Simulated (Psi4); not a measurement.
# Property calculation of H2O

- system: H2O, SMILES O
- method: BP86/pcseg-3, RKS (Psi4 1.11)

The geometry comes from this level: PBE0-D4/def2-TZVP.

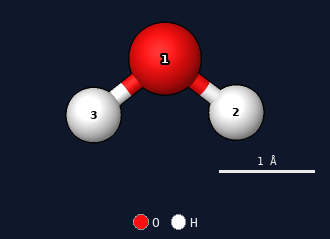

Figure 1. The structure (ball-and-stick view, seen at an oblique angle; atoms are numbered from 1 in the order of the input). Bond lengths as drawn: H–O 0.96 Å.

**The input (calc.in)**
```
memory 1.6 GB

molecule {
  O     -0.57202010     0.37832317    -0.26569549
  H      0.88155724     1.03632581     0.59583065
  H     -0.30953714    -1.41464898    -0.33013515
  units bohr
  symmetry c1
}

set {
  basis                pcseg-3
  puream               true
  scf_type             pk
  dft_radial_points    99
  dft_spherical_points 590
}

energy_value, wavefunction = energy("bp86", return_wfn=True)
oeprop(wavefunction, "DIPOLE", "QUADRUPOLE", "MULLIKEN_CHARGES", "LOWDIN_CHARGES", title="BP86")
```

Command:
```bash
psi4 calc.in calc.out -n 1
```

**The program's output**
```
Psi4 1.11 release

   => Loading Basis Set <=

    Name: PCSEG-3
    Role: ORBITAL
    Keyword: BASIS

         ---------------------------------------------------------
                                   SCF
                              RKS Reference
                        1 Threads,   1525 MiB Core
         ---------------------------------------------------------

  ==> Geometry <==

    Molecular point group: c1
    Full point group: Cs

    Geometry (in Bohr), charge = 0, multiplicity = 1:

       Center              X                  Y                   Z               Mass
    ------------   -----------------  -----------------  -----------------  -----------------
         O           -0.105684149018     0.063834598905     0.000000000000    15.994914619570
         H            1.582710670059     0.725200445033    -0.000000000000     1.007825032230
         H            0.094573467690    -1.738301853115    -0.000000000000     1.007825032230

  Running in c1 symmetry.

  Rotational constants: A =     27.63130  B =     14.42217  C =      9.47611 [cm^-1]
  Rotational constants: A = 828365.51060  B = 432365.83416  C = 284086.65055 [MHz]
  Nuclear repulsion =    9.171300737834468

  Charge       = 0
  Multiplicity = 1
  Electrons    = 10
  Nalpha       = 5
  Nbeta        = 5

  ==> Algorithm <==

  SCF Algorithm Type is PK.
  DIIS enabled.
  MOM disabled.
  Fractional occupation disabled.
  Guess Type is SAD.
  Energy threshold   = 1.00e-06
  Density threshold  = 1.00e-06
  Integral threshold = 1.00e-12

  ==> Primary Basis <==

  Basis Set: PCSEG-3
    Blend: PCSEG-3
    Number of shells: 38
    Number of basis functions: 126
    Number of Cartesian functions: 152
    Spherical Harmonics?: true
    Max angular momentum: 4

  ==> DFT Potential <==

   => LibXC <=

    Version 7.1.2

   => Composite Functional: BP86 <=

    BP86 GGA Exchange-Correlation Functional

    Deriv               =              1
    GGA                 =           TRUE
    Meta                =          FALSE

    Exchange Hybrid     =          FALSE
    MP2 Hybrid          =          FALSE

   => Exchange Functionals <=

    1.0000     XC_GGA_X_B88

   => Correlation Functionals <=

    1.0000     XC_GGA_C_P86

   => LibXC Density Thresholds  <==

    XC_GGA_C_P86:  1.00E-15
    XC_GGA_X_B88:  1.00E-15

   => Molecular Quadrature <=

    Radial Scheme          =       TREUTLER
    Pruning Scheme         =           NONE
    Nuclear Scheme         =       TREUTLER

    Blocking Scheme        =         OCTREE
    BS radius alpha        =              1
    Pruning alpha          =              1
    Radial Points          =             99
    Spherical Points       =            590
    Total Points           =         171378
    Total Blocks           =           1317
    Max Points             =            256
    Max Functions          =            126
    Weights Tolerance      =       1.00E-15

  ==> Integral Setup <==

  Using in-core PK algorithm.
   Calculation information:
      Number of atoms:                   3
      Number of AO shells:              38
      Number of primitives:             63
      Number of atomic orbitals:       152
      Number of basis functions:       126

      Integral cutoff                 1.00e-12
      Number of threads:                 1

  Performing in-core PK
  Using 64024002 doubles for integral storage.
  We computed 274871 shell quartets total.
  Whereas there are 274911 unique shell quartets.

  ==> DiskJK: Disk-Based J/K Matrices <==

    J tasked:                  Yes
    K tasked:                   No
    wK tasked:                  No
    Memory [MiB]:             1029
    Schwarz Cutoff:          1E-12

  Cached 16.7% of DFT collocation blocks in 0.094 [GiB].

  Minimum eigenvalue in the overlap matrix is 1.6091638032E-04.
  Reciprocal condition number of the overlap matrix is 2.3055201567E-05.
    Using symmetric orthogonalization.

  ==> Pre-Iterations <==

  SCF Guess: Superposition of Atomic Densities via on-the-fly atomic UHF (no occupation information).

   -------------------------
    Irrep   Nso     Nmo
   -------------------------
     A        126     126
   -------------------------
    Total     126     126
   -------------------------

  ==> Iterations <==

                        Total Energy        Delta E     RMS |[F,P]|

   @RKS iter SAD:   -76.13641922697079   -7.61364e+01   0.00000e+00
   @RKS iter   1:   -76.24875868505556   -1.12339e-01   6.47886e-03 ADIIS/DIIS
   @RKS iter   2:   -75.29294790705276    9.55811e-01   1.32915e-02 ADIIS/DIIS
   @RKS iter   3:   -76.47241624619221   -1.17947e+00   3.99299e-04 ADIIS/DIIS
   @RKS iter   4:   -76.47382514004727   -1.40889e-03   1.37700e-04 ADIIS/DIIS
   @RKS iter   5:   -76.47392705807025   -1.01918e-04   3.21171e-05 DIIS
   @RKS iter   6:   -76.47393244117065   -5.38310e-06   3.33525e-06 DIIS
   @RKS iter   7:   -76.47393249572448   -5.45538e-08   4.61726e-07 DIIS
  Energy and wave function converged.

  ==> Post-Iterations <==

   Electrons on quadrature grid:
      Ntotal   =   10.0000000059 ; deviation = 5.907e-09

    Orbital Energies [Eh]
    ---------------------

    Doubly Occupied:

       1A    -18.775009     2A     -0.934038     3A     -0.488856
       4A     -0.345279     5A     -0.269811

    Virtual:

       6A     -0.023092     7A      0.035610     8A      0.144887
       9A      0.148481    10A      0.163979    11A      0.167464
      12A      0.231613    13A      0.295527    14A      0.342438
      15A      0.382713    16A      0.444081    17A      0.507783
      18A      0.565586    19A      0.652069    20A      0.694993
      21A      0.701343    22A      0.803256    23A      0.807517
      24A      0.880994    25A      0.902057    26A      0.907549
      27A      0.919897    28A      1.208874    29A      1.305889
      30A      1.379554    31A      1.467446    32A      1.494310
      33A      1.589712    34A      1.768856    35A      1.796463
      36A      1.851999    37A      1.910029    38A      2.031141
      39A      2.088781    40A      2.180181    41A      2.244357
      42A      2.259987    43A      2.284639    44A      2.285765
      45A      2.599985    46A      2.673544    47A      2.788313
      48A      2.891257    49A      2.910121    50A      3.029543
      51A      3.050806    52A      3.269746    53A      3.299010
      54A      3.437837    55A      3.657036    56A      3.737601
      57A      3.833164    58A      4.042776    59A      4.106515
      60A      4.193288    61A      4.347035    62A      4.757847
      63A      4.824293    64A      4.882912    65A      4.926744
      66A      4.938902    67A      5.101591    68A      6.280376
      69A      6.306443    70A      6.579261    71A      6.770736
      72A      6.826619    73A      6.853462    74A      6.891141
      75A      7.005249    76A      7.087306    77A      7.216428
      78A      7.232981    79A      7.341582    80A      7.350633
      81A      7.525336    82A      7.626514    83A      7.716594
      84A      8.057417    85A      8.101479    86A      8.261229
      87A      8.693244    88A      8.950226    89A      9.098987
      90A      9.160991    91A      9.220376    92A      9.283473
      93A      9.596564    94A      9.629751    95A      9.637755
      96A      9.693614    97A      9.694858    98A      9.804104
      99A      9.878500   100A      9.964171   101A     10.002023
     102A     10.077741   103A     10.539563   104A     10.620074
     105A     10.876217   106A     10.936121   107A     11.096472
     108A     11.470562   109A     11.624777   110A     11.663970
     111A     12.358400   112A     12.718134   113A     12.745698
     114A     13.678414   115A     19.365337   116A     19.382033
     117A     19.397554   118A     19.531403   119A     19.578292
     120A     19.811517   121A     22.017481   122A     22.018137
     123A     22.189192   124A     22.596972   125A     23.007126
     126A     44.427582

    Final Occupation by Irrep:
              A
    DOCC [     5 ]
    NA   [     5 ]
    NB   [     5 ]

  @RKS Final Energy:   -76.47393249572448

   => Energetics <=

    Nuclear Repulsion Energy =              9.1713007378344678
    One-Electron Energy =                -122.9832389368119152
    Two-Electron Energy =                  46.6670824329759597
    DFT Exchange-Correlation Energy =      -9.3290767297229991
    Empirical Dispersion Energy =           0.0000000000000000
    VV10 Nonlocal Energy =                  0.0000000000000000
    Total Energy =                        -76.4739324957244833

Computation Completed

Properties will be evaluated at   0.000000,   0.000000,   0.000000 [a0]

Properties computed using the SCF density matrix

 Multipole Moments:

 ------------------------------------------------------------------------------------
     Multipole            Electronic (a.u.)      Nuclear  (a.u.)        Total (a.u.)
 ------------------------------------------------------------------------------------

 L = 1.  Multiply by 2.5417464519 to convert [e a0] to [Debye]
 Dipole X            :         -0.2191278            0.8318109            0.6126832
 Dipole Y            :          0.1323457           -0.5024246           -0.3700789
 Dipole Z            :         -0.0000000           -0.0000000           -0.0000000
 Magnitude           :                                                    0.7157786

 ------------------------------------------------------------------------------------

	total time  =          9 seconds =       0.15 minutes

Properties will be evaluated at   0.000000,   0.000000,   0.000000 [a0]

Properties computed using the BP86 density matrix

 Multipole Moments:

 ------------------------------------------------------------------------------------
     Multipole            Electronic (a.u.)      Nuclear  (a.u.)        Total (a.u.)
 ------------------------------------------------------------------------------------

 L = 1.  Multiply by 2.5417464519 to convert [e a0] to [Debye]
 Dipole X            :         -0.2191278            0.8318109            0.6126832
 Dipole Y            :          0.1323457           -0.5024246           -0.3700789
 Dipole Z            :         -0.0000000           -0.0000000           -0.0000000
 Magnitude           :                                                    0.7157786

 L = 2.  Multiply by 1.3450342976 to convert [e a0^2] to [Debye ang]
 Quadrupole XX       :         -6.9417398            2.6032703           -4.3384695
 Quadrupole XY       :         -0.3273671            0.9294148            0.6020477
 Quadrupole XZ       :          0.0000000           -0.0000000            0.0000000
 Quadrupole YY       :         -7.2857559            3.5802079           -3.7055480
 Quadrupole YZ       :         -0.0000000           -0.0000000           -0.0000000
 Quadrupole ZZ       :         -5.8005468            0.0000000           -5.8005468
 Traceless XX        :         -0.2657257            0.5421109            0.2763853
 Traceless YY        :         -0.6097417            1.5190485            0.9093068
 Traceless ZZ        :          0.8754674           -2.0611594           -1.1856920

 ------------------------------------------------------------------------------------
  Mulliken Charges: (a.u.)
   Center  Symbol    Alpha    Beta     Spin     Total
       1     O     4.27723  4.27723  0.00000 -0.55446
       2     H     0.36138  0.36138  0.00000  0.27724
       3     H     0.36139  0.36139  0.00000  0.27721

   Total alpha =  5.00000, Total beta =  5.00000, Total charge = -0.00000

  Lowdin Charges: (a.u.)
   Center  Symbol    Alpha    Beta     Spin     Total
       1     O     3.61337  3.61337  0.00000  0.77326
       2     H     0.69329  0.69329  0.00000 -0.38658
       3     H     0.69334  0.69334  0.00000 -0.38668

  Total alpha =  5.00000, Total beta =  5.00000, Total charge = -0.00000

    Psi4 run time: 0:00:09.04
```

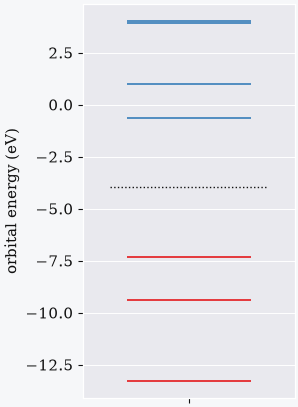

Figure 2. Orbital energies near the frontier; the dotted line parts filled from empty levels, and levels within 0.02 eV of each other stand side by side. Highest filled −7.34 eV, lowest empty −0.63 eV, 6.71 eV apart.

**Results in brief**

| quantity | value |
| --- | --- |
| outcome | converged |
| total energy | −76.473932 hartree |
| basis functions | 126 |
| HOMO | −7.34 eV |
| LUMO | −0.63 eV |
| dipole moment | 1.82 D |
| hardware | 1 thread of AMD EPYC (Zen 3), 64 GiB of memory available, shared host |
| wall time | 10 s |
| peak memory | 0.82 GiB |
